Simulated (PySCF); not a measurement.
Excited-state calculation of CH10OSi3

The run: excited-state calculation of CH10OSi3, SMILES CO[SiH2][SiH2][SiH3]. Method and program: TDDFT PBE0/def2-SVPD, vertical, gas phase, core orbitals frozen in the response (PySCF 2.14.0).

The geometry comes from this level: PBE0-D3(BJ)/def2-SVP. It belongs to a series of runs on one base structure; here: constitutional isomer.

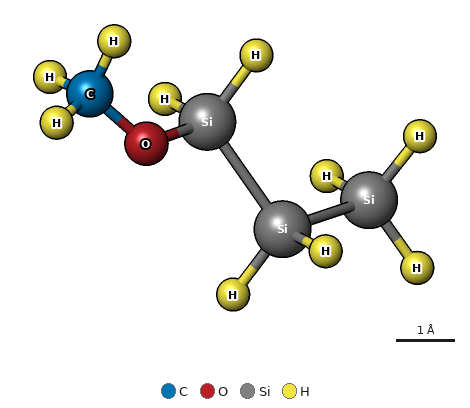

*The structure as given in the input (ball-and-stick view, seen at a tilt).*

Bond lengths as drawn: C–H 1.10 to 1.11 Å, C–O 1.40 Å, H–Si 1.50 Å, O–Si 1.67 Å and Si–Si 2.34 to 2.35 Å.

Input file
```
{"job": {"kind": "uv", "xc": "PBE0", "basis": "def2-SVPD", "dynamic": true, "nstates": 6, "ntriplets": 0}, "charge": 0, "multiplicity": 1}
C     -3.240911    -0.377121     0.052172
O     -1.893976    -0.757569    -0.002294
Si    -0.631281     0.331665    -0.041674
Si     1.357790    -0.875047    -0.268351
Si     3.156780     0.632512    -0.323788
H     -3.476408     0.185139     0.975145
H     -3.530127     0.249883    -0.812048
H     -3.865615    -1.283073     0.038274
H     -0.601647     1.160200     1.209591
H     -0.793960     1.283069    -1.191784
H      1.332565    -1.669302    -1.536535
H      1.529725    -1.807904     0.889311
H      3.210781     1.407540     0.954363
H      4.452809    -0.091038    -0.503812
H      2.981680     1.594011    -1.456228
```

The first line tells a small driver script what to run in PySCF; the rest is the geometry in Å.

Run on 1 CPU thread, shared host.

Launch command:
```bash
OMP_NUM_THREADS=1 python <driver script> task.json out
```

What the program printed
```
coarse grid: 13248 points
cycle   1  E = -986.7870476761  dE = -3.949e-02  |g| = 5.890e-01  |ddm| = 4.239e+00
cycle   2  E = -986.6400313423  dE =  1.470e-01  |g| = 1.042e+00  |ddm| = 1.422e+00
cycle   3  E = -986.8552249140  dE = -2.152e-01  |g| = 4.542e-02  |ddm| = 9.145e-01
cycle   4  E = -986.8556690848  dE = -4.442e-04  |g| = 1.011e-02  |ddm| = 8.350e-02
cycle   5  E = -986.8556956812  dE = -2.660e-05  |g| = 3.477e-03  |ddm| = 2.383e-02
cycle   6  E = -986.8556996102  dE = -3.929e-06  |g| = 5.648e-04  |ddm| = 6.554e-03
final grid: 111920 points
cycle   7  E = -986.9839783883  dE = -1.131e-05  |g| = 7.691e-03  |ddm| = 5.005e-02
cycle   8  E = -986.9839664977  dE =  1.189e-05  |g| = 1.114e-02  |ddm| = 1.513e-02
cycle   9  E = -986.9839898304  dE = -2.333e-05  |g| = 1.137e-03  |ddm| = 9.032e-03
cycle  10  E = -986.9839901402  dE = -3.099e-07  |g| = 7.333e-05  |ddm| = 1.149e-03
cycle  11  E = -986.9839901416  dE = -1.356e-09  |g| = 2.756e-05  |ddm| = 1.890e-04
cycle  12  E = -986.9839901419  dE = -2.678e-10  |g| = 6.530e-06  |ddm| = 6.897e-05
```

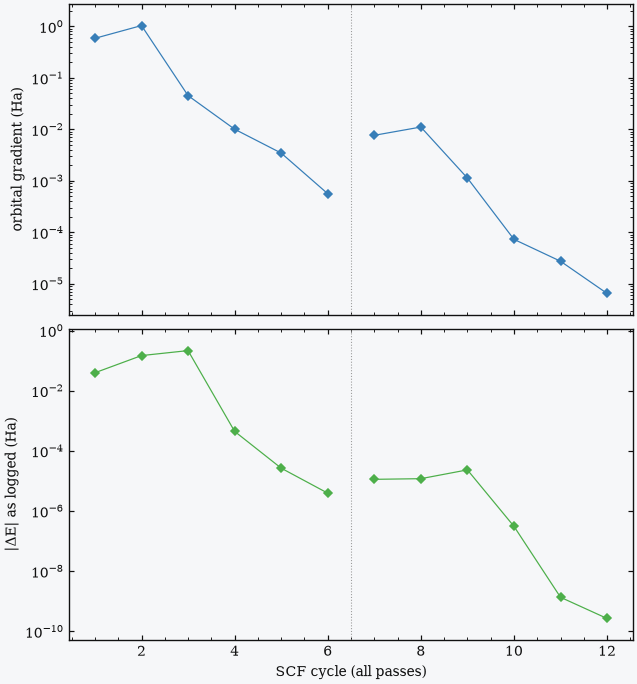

*Convergence of the self-consistent field: orbital gradient and size of the energy change against the SCF cycle. The dotted line marks the change from a coarse to the final integration grid.*

The first 6 cycles use a coarse grid, the final grid takes over at cycle 7, and the field converges after 12 cycles in all.

```
converged SCF energy = -986.9839901419

Static polarisability (au): isotropic 108.448, principal 89.516 99.033 136.795

Singlet excitations
state   eV       nm        f      main configurations
  1   6.2657    197.9   0.02957   H->L 0.86
  2   6.3766    194.4   0.00591   H-1->L 0.89
  3   6.7879    182.7   0.00042   H->L+1 0.96
  4   6.9089    179.5   0.03349   H-2->L 0.85, H->L+2 0.09
  5   7.1890    172.5   0.10006   H->L+3 0.53, H->L+2 0.25, H->L+4 0.10
  6   7.2084    172.0   0.08527   H->L+2 0.52, H->L+3 0.32
```

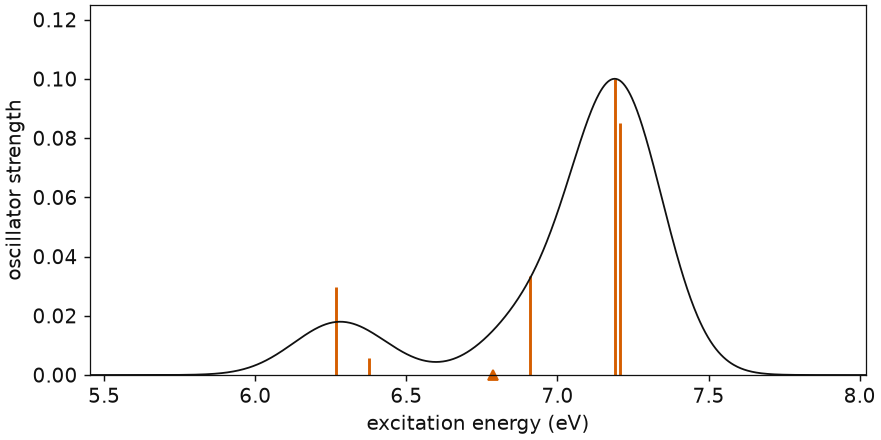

*Computed excitations as sticks (degenerate states added up, dark ones marked on the axis), with a Gaussian envelope of 0.35 eV full width at half maximum, scaled to the tallest.*

Of the 6 states the lowest lies at 6.27 eV (f = 0.030); the strongest line is at 7.19 eV, or 172 nm (f = 0.100).

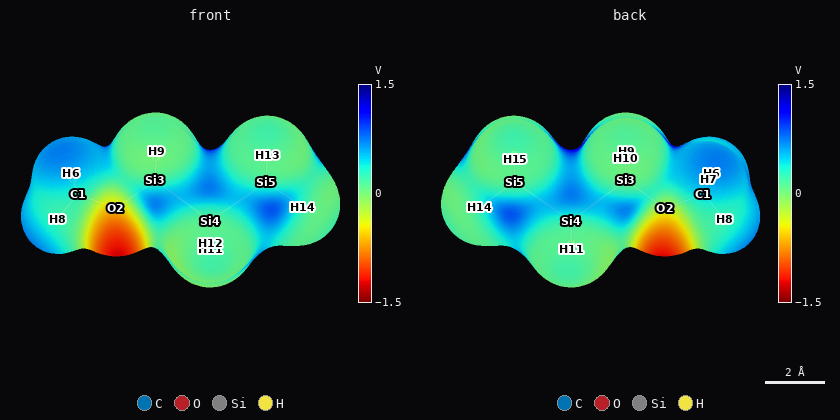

*The electrostatic potential painted on the density surface at 0.002 e/bohr³, seen face on and from behind; the colour scale runs from red (negative) to blue (positive).*

A positive charge is drawn to the negative regions and a negative charge to the positive ones. Its dipole moment is 0.93 D.

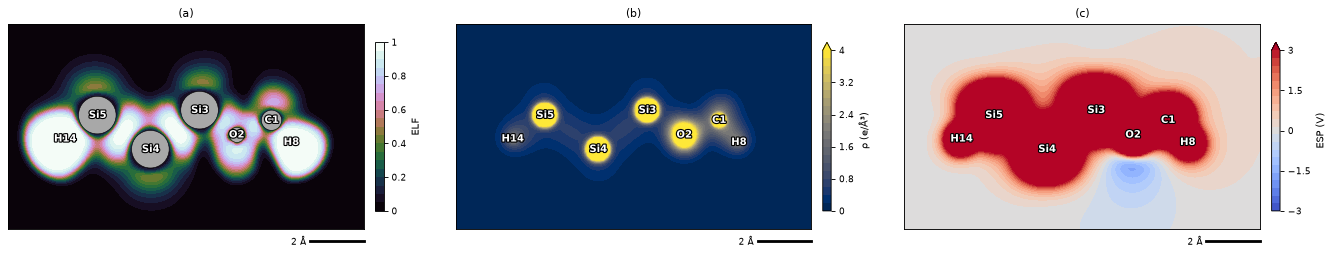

*(a) electron localisation function; (b) electron density; (c) electrostatic potential on the plane of atoms Si3, Si4 and Si5. Grey discs, where drawn, cover atomic cores.*

The section cuts through C, O, Si and H sites. C–H (1.10 Å): ρ at the midpoint is about 2 e/Å³; the ELF climbs to about 1 towards the hydrogen, as it does in any bond to H; a covalent bond by its length. Si–H (1.50 Å): ρ is about 0.75 e/Å³ halfway; the ELF climbs to about 1 towards the hydrogen.

Key numbers

| quantity | value |
| --- | --- |
| outcome | converged |
| total energy | −986.983990 hartree |
| HOMO | −7.92 eV |
| LUMO | −0.50 eV |
| dipole moment | 0.93 D |
| mean polarisability | 108.45 a.u. |
| lowest excitation | 6.27 eV |
| wall time | 78 s |
| peak memory | 0.81 GiB |

Hardware: one thread of Intel Xeon at 2.5 GHz. The machine was shared with other jobs.
